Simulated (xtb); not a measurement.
## Frequency calculation of C₃H₁₀AlO (charge −1) (part 2 of 2)

The same run, continued: C₃H₁₀AlO, charge −1, SMILES CC(C)[O][AlH3-]; GFN2-xTB (xtb 6.7.1). The geometry was optimised with GFN2-xTB. The settings are looser than a standard set-up, so the numbers are not reference values.

Geometry of the input (Å):
```
C  -0.8730  -1.5158  0.0454
C  -0.2016  -0.2863  0.6764
C  1.2463  -0.6251  1.0633
O  -0.2421  0.7811  -0.1736
Al -0.2195  2.0220  -1.3248
H  -1.8926  -1.2620  -0.2335
H  -0.3322  -1.7909  -0.8571
H  -0.8832  -2.3580  0.7380
H  -0.7530  -0.0408  1.6090
H  1.7074  0.2451  1.5237
H  1.8046  -0.8692  0.1627
H  1.2820  -1.4657  1.7570
H  1.2138  1.9864  -2.0856
H  -1.4347  1.7574  -2.3661
H  -0.4222  3.4218  -0.5348
```

### What the program printed, continued
```
     #   Z          covCN         q      C6AA      α(0)
     1   6 C        3.752    -0.105    22.565     6.774
     2   6 C        3.731     0.148    18.292     6.105
     3   6 C        3.752    -0.105    22.564     6.774
     4   8 O        1.589    -0.400    20.881     6.167
     5  13 Al       3.315     0.283    95.298    19.893
     6   1 H        0.925     0.035     2.520     2.483
     7   1 H        0.925     0.036     2.506     2.475
     8   1 H        0.924     0.005     2.968     2.694
     9   1 H        0.921    -0.021     3.443     2.902
    10   1 H        0.925     0.033     2.542     2.493
    11   1 H        0.925     0.037     2.490     2.468
    12   1 H        0.924     0.005     2.965     2.693
    13   1 H        0.857    -0.319    26.268     8.030
    14   1 H        0.857    -0.317    26.003     7.989
    15   1 H        0.858    -0.315    25.618     7.929

 Mol. C6AA /au·bohr⁶  :       2970.550562
 Mol. C8AA /au·bohr⁸  :      78265.911895
 Mol. α(0) /au        :         87.867055

Wiberg/Mayer (AO) data.
largest (>0.10) Wiberg bond orders for each atom

 ---------------------------------------------------------------------------
     #   Z sym  total        # sym  WBO       # sym  WBO       # sym  WBO
 ---------------------------------------------------------------------------
     1   6 C    3.997 --     8 H    0.989     6 H    0.988     7 H    0.988
                             2 C    0.987
     2   6 C    3.977 --     4 O    1.029     3 C    0.987     1 C    0.987
                             9 H    0.956
     3   6 C    3.997 --    12 H    0.989    10 H    0.988    11 H    0.987
                             2 C    0.987
     4   8 O    2.255 --     5 Al   1.125     2 C    1.029
     5  13 Al   3.655 --     4 O    1.125    15 H    0.829    14 H    0.828
Molecule has no symmetry elements
It seems to be the C1 point group
                            13 H    0.827
     6   1 H    0.999 --     1 C    0.988
     7   1 H    0.999 --     1 C    0.988
     8   1 H    1.000 --     1 C    0.989
     9   1 H    1.000 --     2 C    0.956
    10   1 H    0.999 --     3 C    0.988
    11   1 H    0.999 --     3 C    0.987
    12   1 H    1.000 --     3 C    0.989
    13   1 H    0.898 --     5 Al   0.827
    14   1 H    0.899 --     5 Al   0.828
    15   1 H    0.900 --     5 Al   0.829
 ---------------------------------------------------------------------------

Topologies differ in total number of bonds
Writing topology from bond orders to xtbtopo.mol

molecular dipole:
                 x           y           z       tot (Debye)
 q only:        0.437      -3.742       2.383
   full:        0.436      -3.879       2.508      11.793
molecular quadrupole (traceless):
                xx          xy          yy          xz          yz          zz
 q only:       10.068       2.407     -11.197      -1.472      13.996       1.129
  q+dip:       10.711       2.380     -12.217      -2.022      15.291       1.507
   full:        9.553       2.439     -11.275      -1.819      13.384       1.723

           -------------------------------------------------
          |               Frequency Printout                |
           -------------------------------------------------
 projected vibrational frequencies (cm⁻¹)
eigval :       -0.00    -0.00    -0.00     0.00     0.00     0.00
eigval :       30.61    96.15   111.73   182.72   225.71   326.08
eigval :      428.58   464.15   511.52   520.84   580.71   782.89
eigval :      784.69   845.76   887.41   923.34   956.99  1047.81
eigval :     1124.64  1156.48  1235.40  1322.74  1332.76  1372.25
eigval :     1376.83  1380.46  1388.76  1476.52  1484.32  1487.50
eigval :     1497.23  1507.68  2722.71  2975.55  2984.56  3027.21
eigval :     3032.85  3035.76  3036.21
 reduced masses (amu)
   1: 19.12   2: 15.07   3: 12.82   4: 10.46   5: 13.51   6: 15.95   7:  1.73   8: 12.68
   9: 12.56  10:  1.30  11:  2.54  12: 10.84  13: 10.16  14: 10.40  15:  4.41  16:  4.90
  17: 11.45  18:  2.47  19:  2.41  20:  4.82  21:  8.89  22:  3.25  23:  4.30  24:  7.12
  25:  8.07  26:  6.80  27: 12.43  28:  3.76  29:  2.77  30:  2.12  31:  3.29  32:  2.13
  33:  3.20  34:  1.60  35:  1.56  36:  1.25  37:  1.61  38:  1.59  39:  1.69  40:  1.68
  41:  1.66  42:  1.91  43:  1.89  44:  1.59  45:  1.54
 IR intensities (km·mol⁻¹)
   1: 21.22   2: 12.82   3:  8.45   4:  0.39   5:  5.31   6: 11.56   7:  0.01   8:  2.91
   9:  3.28  10:  0.00  11:  0.21  12:  1.67  13:  0.97  14:  1.88  15: 69.96  16: 78.23
  17:  5.40  18:364.98  19:361.63  20:814.17  21: 90.31  22:  0.26  23:  0.93  24: 42.20
  25: 16.38  26: 15.92  27:257.69  28: 12.10  29: 20.28  30:737.11  31:  8.05  32:734.25
  33:  1.89  34:  0.42  35:  2.32  36: 86.12  37:  4.21  38:  2.47  39:163.93  40:  2.23
  41:180.66  42:  5.79  43: 74.76  44: 25.34  45: 41.95
 Raman intensities (Ä⁴*amu⁻¹)
   1:  0.00   2:  0.00   3:  0.00   4:  0.00   5:  0.00   6:  0.00   7:  0.00   8:  0.00
   9:  0.00  10:  0.00  11:  0.00  12:  0.00  13:  0.00  14:  0.00  15:  0.00  16:  0.00
  17:  0.00  18:  0.00  19:  0.00  20:  0.00  21:  0.00  22:  0.00  23:  0.00  24:  0.00
  25:  0.00  26:  0.00  27:  0.00  28:  0.00  29:  0.00  30:  0.00  31:  0.00  32:  0.00
  33:  0.00  34:  0.00  35:  0.00  36:  0.00  37:  0.00  38:  0.00  39:  0.00  40:  0.00
  41:  0.00  42:  0.00  43:  0.00  44:  0.00  45:  0.00
 output can be read by thermo (or use thermo option).
 writing <g98.out> molden fake output.
 recommended (thermochemical) frequency scaling factor: 1.0
           -------------------------------------------------
          |             Thermodynamic Functions             |
           -------------------------------------------------

c1  symmetry found (for desy threshold:  0.10E+00) used in thermo

          ...................................................
          :                      SETUP                      :
          :.................................................:
          :  # frequencies                          39      :
          :  # imaginary freq.                       0      :
          :  linear?                             false      :
          :  only rotor calc.                    false      :
          :  symmetry                               c1      :
          :  rotational number                       1      :
          :  scaling factor                  1.0000000      :
          :  rotor cutoff                   50.0000000 cm⁻¹ :
          :  imag. cutoff                  -20.0000000 cm⁻¹ :
          :.................................................:

    mode    ω/cm⁻¹     T·S(HO)/kcal·mol⁻¹    T·S(FR)/kcal·mol⁻¹   T·S(vib)
   ------------------------------------------------------------------------
       1     30.61    -1.72619 ( 12.31%)    -1.20113 ( 87.69%)    -1.26578
       2     96.15    -1.05271 ( 93.19%)    -0.86257 (  6.81%)    -1.03975
       3    111.73    -0.96560 ( 96.14%)    -0.81813 (  3.86%)    -0.95991
       4    182.72    -0.68588 ( 99.44%)    -0.67251 (  0.56%)    -0.68580
       5    225.71    -0.57031 ( 99.76%)    -0.60994 (  0.24%)    -0.57040
   ------------------------------------------------------------------------

   temp. (K)  partition function   enthalpy   heat capacity  entropy
                                   cal/mol     cal/K/mol   cal/K/mol   J/K/mol
 298.15  VIB   281.                 3455.864     21.891     21.193
         ROT  0.169E+06              888.752      2.981     26.908
         INT  0.477E+08             4344.616     24.872     48.101
         TR   0.814E+27             1481.254      4.968     39.356
         TOT                        5825.8702    29.8405    87.4570   365.9199

       T/K    H(0)-H(T)+PV         H(T)/Eh          T*S/Eh         G(T)/Eh
   ------------------------------------------------------------------------
    298.15    0.928412E-02    0.122432E+00    0.415536E-01    0.808782E-01
   ------------------------------------------------------------------------

         :::::::::::::::::::::::::::::::::::::::::::::::::::::
         ::                  THERMODYNAMIC                  ::
         :::::::::::::::::::::::::::::::::::::::::::::::::::::
         :: total free energy         -16.888180526020 Eh   ::
         ::.................................................::
         :: total energy              -16.969058710634 Eh   ::
         :: zero point energy           0.113147693819 Eh   ::
         :: G(RRHO) w/o ZPVE           -0.032269509206 Eh   ::
         :: G(RRHO) contrib.            0.080878184613 Eh   ::
         :::::::::::::::::::::::::::::::::::::::::::::::::::::

           -------------------------------------------------
          | TOTAL ENERGY              -16.969058710634 Eh   |
          | TOTAL ENTHALPY            -16.846626901717 Eh   |
          | TOTAL FREE ENERGY         -16.888180526020 Eh   |
          | GRADIENT NORM               0.000059879755 Eh/α |
          | HOMO-LUMO GAP               7.369719951853 eV   |
           -------------------------------------------------

------------------------------------------------------------------------
------------------------------------------------------------------------
 total:
 *  cpu-time:     0 d,  0 h,  0 min,  0.531 sec
 * ratio c/w:     0.995 speedup
 SCF:
 *  cpu-time:     0 d,  0 h,  0 min,  0.012 sec
 * ratio c/w:     0.974 speedup
 analytical hessian:
 *  cpu-time:     0 d,  0 h,  0 min,  0.504 sec
 * ratio c/w:     0.996 speedup
```

### Standard error
```
normal termination of xtb
```

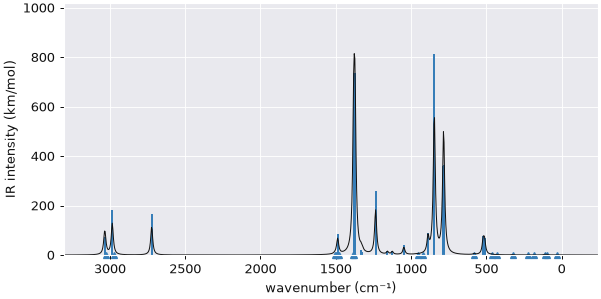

Figure 1. Harmonic infrared spectrum, unscaled: sticks (degenerate modes added up, dark ones marked on the axis) with a Lorentzian envelope of 16 cm⁻¹ full width, scaled to the tallest stick. 39 modes from 31 to 3036 cm⁻¹, none imaginary. The strongest line is at 846 cm⁻¹ (814 km/mol).

### Summary

```json
{"quantity": "outcome", "value": "converged"}
{"quantity": "electrons treated", "value": "32"}
{"quantity": "total energy", "value": "−16.969059 hartree"}
{"quantity": "dispersion energy", "value": "−0.011135 hartree"}
{"quantity": "basis functions", "value": "36"}
{"quantity": "HOMO", "value": "−4.95 eV"}
{"quantity": "LUMO", "value": "2.42 eV"}
{"quantity": "zero-point energy", "value": "0.113148 hartree"}
{"quantity": "wavenumbers, lowest and highest", "value": "31 and 3036 cm⁻¹"}
{"quantity": "hardware", "value": "1 thread of Intel Xeon @ 2.70GHz, 189 GiB of memory available, shared host"}
{"quantity": "wall time", "value": "0.56 s"}
{"quantity": "peak memory", "value": "0.071 GiB"}
```

### Notes

Settings noted for this run: method = gfn2-xtb; task = frequencies; x = {"hess_scc_accuracy": 30}; geo = {"prev": "A"}. These settings are looser than, or depart from, a standard set-up, so the numbers are not reference values for this system.
